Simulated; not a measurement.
# Amorphous silicon: distribution of bond angles

Amorphous silicon at 2.24 g/cm³. The cell comes from a melt at 3000 K, run with the modified Tersoff potential of Kumagai and co-workers (2007) and cooled to 300 K at 60 K/ps. After that cell and atoms were relaxed with PBE.

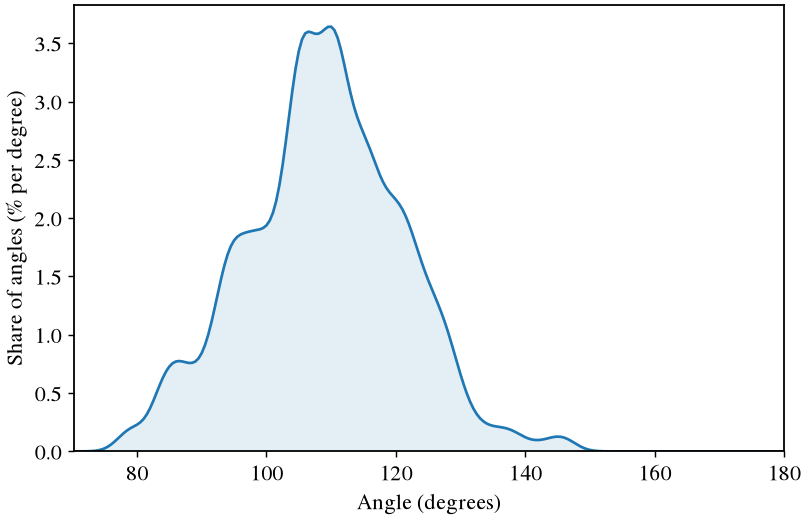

The Si–Si–Si angles average 108.9° with a standard deviation of 12.1°; 95 % of the atoms have four neighbours, 3 % three and 3 % five. The curve is smoothed by 2°.

Unless a measurement is named, the values are calculated.

Measured cost: 3.7 min on 8 threads of Arm Neoverse N1, shared host (cell relaxation, PBE, Si, 76 atoms, k-mesh 1×1×1, cutoff 420 eV).
